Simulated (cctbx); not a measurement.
# Structure factors of TiO₂: free atoms against the crystal

TiO₂, tetragonal, space group I4₁/amd (No. 141); a = 3.809 Å and c = 9.703 Å. Static structure factors of the conventional cell, from a PBE density from GPAW (a 550 eV cutoff and 5 × 5 × 5 k-points), are set against those of free spherical atoms at the same places. The cell and the atoms were relaxed with PBE first. The right panel gives the relative changes of the structure factors for X-rays and for electrons, without the weakest reflections.

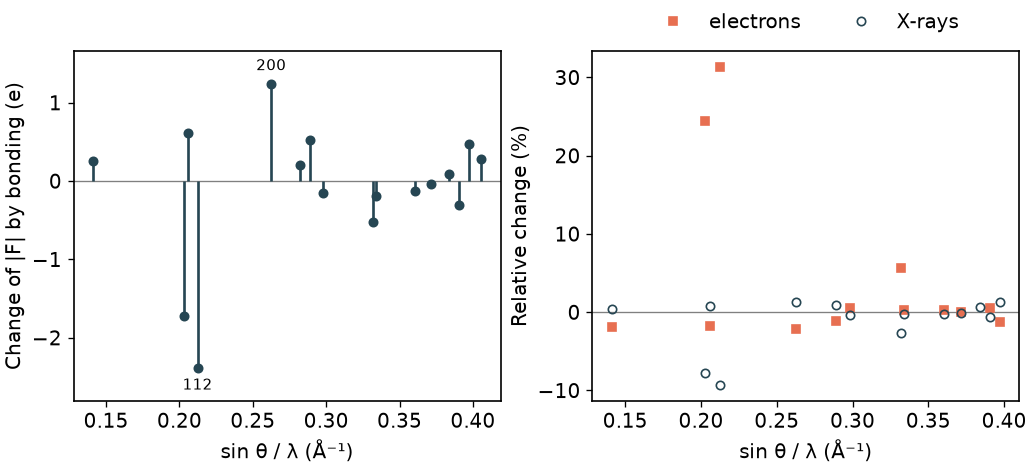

Among the reflections shown the largest change is on 112: |F| goes from 25.68 to 23.29 e, a change of −9.3 %. The reflection 202 is absent for spherical atoms (0.00 e) and appears with 0.21 e, since the bonds aren't spherical. Electrons feel the nuclei and the electrons together, and at low angles the two nearly cancel, so the same change of density weighs more: for electrons the structure factor of 112 changes by 31.3 %, for X-rays by −9.3 %.

| reflection | d (Å) | free atoms (e) | crystal (e) | change (e) |
| --- | --- | --- | --- | --- |
| 101 | 3.546 | 60.74 | 61.01 | 0.261 |
| 103 | 2.465 | 22.11 | 20.38 | −1.727 |
| 004 | 2.426 | 83.45 | 84.06 | 0.611 |
| 112 | 2.355 | 25.68 | 23.29 | −2.388 |
| 200 | 1.905 | 93.48 | 94.73 | 1.242 |
| 202 | 1.773 | 0.00 | 0.21 | 0.211 |
| 105 | 1.729 | 61.45 | 61.98 | 0.527 |
| 211 | 1.678 | 43.68 | 43.53 | −0.148 |

Values given without a source come from calculations.

Measured cost of this study's runs, whether or not they are used above (TiO2), on shared hosts:

| program | run | level | atoms | k-mesh | cutoff | hardware | wall time |
| --- | --- | --- | --- | --- | --- | --- | --- |
| GPAW | SCF and density | PBE | 6 | 5×5×5 | 550 eV | 4 MPI ranks of Arm Neoverse V1 | 19 s |
| cctbx | structure factors | – | – | – | – | 1 thread of Arm Neoverse V1 | 0.41 s |

Each time is that of one step. Some steps read the files of earlier runs, which need not all be listed here.
